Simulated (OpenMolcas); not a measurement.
**Run report: AlH3, geometry relaxation (part 1 of 2)**

System: AlH3.
Method: HF/cc-pVTZ, RHF (OpenMolcas 26.06).

The run did not end well. The geometry comes from this level: PBE0-D4/def2-TZVP.

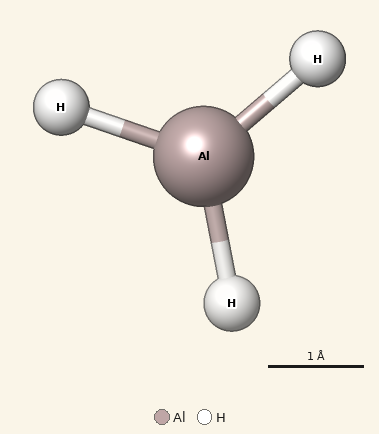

*The starting structure (ball-and-stick view, seen on its broad side). Sticks mark near contacts.*

Bond lengths as drawn: Al–H 1.59 Å.

**Input file**
```
* AlH3 Hartree-Fock
>>> EXPORT MOLCAS_PRINT=2

&GATEWAY
 BasLib=$CurrDir
 Coord
 4
 bohr
 Al     0.02588925    -0.02796795    -0.00963760
 H      1.19657458     1.26781726     2.42565245
 H     -2.53374479    -1.57225214     0.19861022
 H      1.41616076     0.21864131    -2.65298651
 Basis=cc-pVTZ
 Group=NoSym
>>> EXPORT MOLCAS_MAXITER=50
>>> Do While

&SEWARD

&SCF
 PrOrbitals=0

&SLAPAF
>>> EndDo
>>> COPY $Project.Opt.xyz $CurrDir/final.xyz
>>> COPY $Project.slapaf.h5 $CurrDir/final.slapaf.h5

&MCKINLEY

&MCLR
 Thermochemistry
 6
 1.0
 298.15
 End of PT
```

Hardware: 1 thread of AMD EPYC (Zen 3), 192 GiB of memory available, shared host.

Launched with:
```bash
export MOLCAS_MEM=1860
pymolcas run.inp > run.log
```

**Log**
```
--- Start Module: gateway ---

                                              &GATEWAY

                       available to each process: 1.9 GB of memory, 1 thread

 Basis Set     1 Label: AL.CC-PVTZ
 Basis set is read from library:.
 basistype.tbl is not found

 Basis Set     2 Label: H.CC-PVTZ
 Basis set is read from library:.
 basistype.tbl is not found

++    Symmetry information:
      ---------------------

                    Character Table for C1

                             E
                    a        1  x, y, xy, Rz, z, xz, Ry, yz, Rx, I
--

++    Basis set information:
      ----------------------

      Basis set label: AL.CC-PVTZ.........

      Electronic valence basis set:
      ------------------
      Associated Effective Charge  13.000000 au
      Associated Actual Charge     13.000000 au
      Nuclear Model: Point charge

      Shell  nPrim  nBasis  Cartesian Spherical Contaminant
         s      15       5        X
         p       9       4        X
         d       2       2                 X
         f       1       1                 X

      Basis set label: H.CC-PVTZ.........

      Electronic valence basis set:
      ------------------
      Associated Effective Charge   1.000000 au
      Associated Actual Charge      1.000000 au
      Nuclear Model: Point charge

      Shell  nPrim  nBasis  Cartesian Spherical Contaminant
         s       5       3        X
         p       2       2        X
         d       1       1                 X
--

++    Molecular structure info:
      -------------------------

                    ************************************************
                    **** Cartesian Coordinates / bohr, angstrom ****
                    ************************************************

     Center  Label                x              y              z                     x              y              z
        1      AL1              0.025889      -0.027968      -0.009638              0.013700      -0.014800      -0.005100
        2      H2               1.196575       1.267817       2.425652              0.633200       0.670900       1.283600
        3      H3              -2.533745      -1.572252       0.198610             -1.340800      -0.832000       0.105100
        4      H4               1.416161       0.218641      -2.652987              0.749400       0.115700      -1.403900

                    ***************************************
                    *    InterNuclear Distances / bohr    *
                    ***************************************

               1 AL1           2 H2            3 H3            4 H4
    1 AL1      0.000000
    2 H2       2.996698        0.000000
    3 H3       2.996649        5.190471        0.000000
    4 H4       2.996826        5.190526        5.190439        0.000000

                    *******************************************
                    *    InterNuclear Distances / angstrom    *
                    *******************************************

               1 AL1           2 H2            3 H3            4 H4
    1 AL1      0.000000
    2 H2       1.585784        0.000000
    3 H3       1.585759        2.746679        0.000000
    4 H4       1.585852        2.746708        2.746662        0.000000

                    **************************************
                    *    Valence Bond Angles / degree    *
                    **************************************
                          Atom centers                 Phi
                      2 H2       1 AL1      3 H3       120.00
                      2 H2       1 AL1      4 H4       120.00
                      3 H3       1 AL1      4 H4       120.00
--

            Nuclear Potential Energy             13.59219081 au

--- Stop Module: gateway /rc=_RC_ALL_IS_WELL_ ---

>>> EXPORT MOLCAS_MAXITER = 50

--- Start Module: seward ---

                                              &SEWARD

                       available to each process: 1.9 GB of memory, 1 thread

               SEWARD will generate:
                  Multipole Moment integrals up to order  2
                  Kinetic Energy integrals
                  Nuclear Attraction integrals (point charge)
                  One-Electron Hamiltonian integrals
                  Velocity integrals
                  Orbital angular momentum around (  0.0259  -0.0280  -0.0096 )
                  Velocity quadrupole around (  0.0259  -0.0280  -0.0096 )
                  Two-Electron Repulsion integrals

                   Integrals are discarded if absolute value <: 1.00E-14
                   Integral cutoff threshold is set to       <: 1.00E-16

            Nuclear Potential Energy             13.59219081 au

      Basis set specifications :
      Symmetry species         a
      Basis functions           76

--- Stop Module: seward /rc=_RC_ALL_IS_WELL_ ---
--- Module seward spent 2 seconds ---

--- Start Module: scf ---

                                                &SCF

                       available to each process: 1.9 GB of memory, 1 thread

++    Input section:
      --------------

      Header of the integral files:

      Cartesian coordinates in angstrom:
      -----------------------------------------------------
      No.  Label        X            Y            Z
      -----------------------------------------------------
       1   AL1        0.01370000  -0.01480000  -0.00510000
       2   H2         0.63320000   0.67090000   1.28360000
       3   H3        -1.34080000  -0.83200000   0.10510000
       4   H4         0.74940000   0.11570000  -1.40390000
      -----------------------------------------------------
      Nuclear repulsion energy =   13.59219081
--

++    Orbital specifications:
      -----------------------

      Symmetry species               1
                                     a
      Frozen orbitals                0
      Occupied orbitals              8
      Secondary orbitals            68
      Deleted orbitals               0
      Total number of orbitals      76
      Number of basis functions     76
--

      Molecular charge                           0.000

++    Optimization specifications:
      ----------------------------

      SCF Algorithm: Conventional
      Minimized density differences are used
      Number of density matrices in core                 5
      Maximum number of NDDO SCF iterations            400
      Maximum number of HF SCF iterations              400
      Threshold for SCF energy change             1.00E-09
      Threshold for density matrix                1.00E-04
      Threshold for Fock matrix                   1.50E-04
      Threshold for linear dependence             1.00E-09
      Threshold at which DIIS is turned on        1.50E-01
      Maximum depth in the DIIS procedure                5
      Maximum depth in the BFGS Hessian update          30
      Threshold at which QNR/C2DIIS is turned on  7.50E-02
      Threshold for Norm(delta) (QNR/C2DIIS)      1.00E-03
      All orbitals punched on: SCFORB
--

      Input vectors read from INPORB
      Orbital file label: *Guess orbitals

++ Convergence information
                                   SCF        iterations: Energy and convergence statistics

Iter     Tot. SCF        One-elec.       Two-elec.     Energy      Max Dij or  Max Fij      DNorm      TNorm      AccCon     Time
         Energy          Energy          Energy        Change      Delta Norm                                                in Sec.
   1  -243.539434909  -363.738851185   106.607225464   0.00E+00    1.47E-01*   1.21E-01*    6.41E+00   7.38E+01   None         0.
   2  -243.642616659  -365.674840625   108.440033154  -1.03E-01*   1.72E-02*   1.31E-02*    2.37E+00   7.43E+01   EDIIS        0.
   3  -243.644176815  -365.612464933   108.376097306  -1.56E-03*   5.34E-03*   2.57E-03*    1.35E-01   7.43E+01   c2DIIS       0.
   4  -243.644280618  -365.644918144   108.408446714  -1.04E-04*   1.98E-03*   7.15E-04*    3.19E-02   7.43E+01   QNRc2DIIS    0.
   5  -243.644288391  -365.636054437   108.399575234  -7.77E-06*   1.03E-03*   1.87E-04*    6.45E-03   7.43E+01   QNRc2DIIS    0.
   6  -243.644289358  -365.637677070   108.401196901  -9.67E-07*   3.93E-05    4.90E-05     8.49E-04   7.43E+01   QNRc2DIIS    0.
   7  -243.644289364  -365.637090738   108.400610562  -6.49E-09*   1.49E-05    5.75E-06     9.71E-05   7.43E+01   QNRc2DIIS    0.
   8  -243.644289365  -365.637130945   108.400650769  -2.98E-10    8.55E-07    3.04E-07     1.02E-05   7.43E+01   QNRc2DIIS    0.

       Convergence after   8 Iterations
--

 *****************************************************************************************************************************
 *                                             SCF/KS-DFT Program, Final results                                             *
 *                                                       Final Results                                                       *
 *****************************************************************************************************************************

::    Total SCF energy                               -243.6442893646
      One-electron energy                            -365.6371309451
      Two-electron energy                             108.4006507685
      Nuclear repulsion energy                         13.5921908120
      Kinetic energy (interpolated)                   243.6447894175
      Virial theorem                                    0.9999979476
      Total spin, S(S+1)                                0.0000000000
      Total spin, S                                     0.0000000000
      Max non-diagonal density matrix element           0.0000010600
      Max non-diagonal Fock matrix element              0.0000001026

      No orbitals printed

++    Molecular charges:
      ------------------

      Mulliken charges per centre
      ---------------------------

                AL1     H2      H3      H4
      Total   12.5894  1.1369  1.1369  1.1369

      N-E      0.4106 -0.1369 -0.1369 -0.1369

      Total electronic charge=   16.000000

      Total            charge=   -0.000000
--

++    Molecular properties:
      ---------------------

      Charge (e):
                      =   -0.0000
      Dipole Moment (debye):
      Origin of the operator (angstrom)=    0.0137   -0.0148   -0.0051
                   X= -1.2452E-03               Y=  1.7367E-03               Z= -1.3507E-04           Total=  2.1412E-03
      Quadrupole Moment (debye*angstrom):
      Origin of the operator (angstrom)=    0.0137   -0.0148   -0.0051
                  XX= -1.6881E+01              XY= -3.0986E+00              XZ=  7.2351E-01              YY= -1.3827E+01
                  YZ= -1.1632E+00              ZZ= -1.8537E+01
      In traceless form (debye*angstrom)
                  XX= -6.9949E-01              XY= -4.6479E+00              XZ=  1.0853E+00              YY=  3.8827E+00
                  YZ= -1.7448E+00              ZZ= -3.1832E+00
--

--- Stop Module: scf /rc=_RC_ALL_IS_WELL_ ---
--- Module scf spent 2 seconds ---

--- Start Module: slapaf ---

                                              &SLAPAF

                       available to each process: 1.9 GB of memory, 1 thread

--- Stop Module: slapaf /rc=_RC_INVOKED_OTHER_MODULE_ ---

--- Start Module: alaska ---

                                              &ALASKA

                       available to each process: 1.9 GB of memory, 1 thread

                     Threshold for contributions to the gradient: 1.000E-07

                    ********************************************
                    * Symmetry Adapted Cartesian Displacements *
                    ********************************************

           Irreducible representation : a
           Basis function(s) of irrep: x, y, xy, Rz, z, xz, Ry, yz, Rx, I
```

Timing: the OpenMolcas run behind this (4 atoms in its input) lasted 21 s of wall time on one thread of AMD EPYC 7R43 (Zen 3). The machine was shared, so the time is rough.
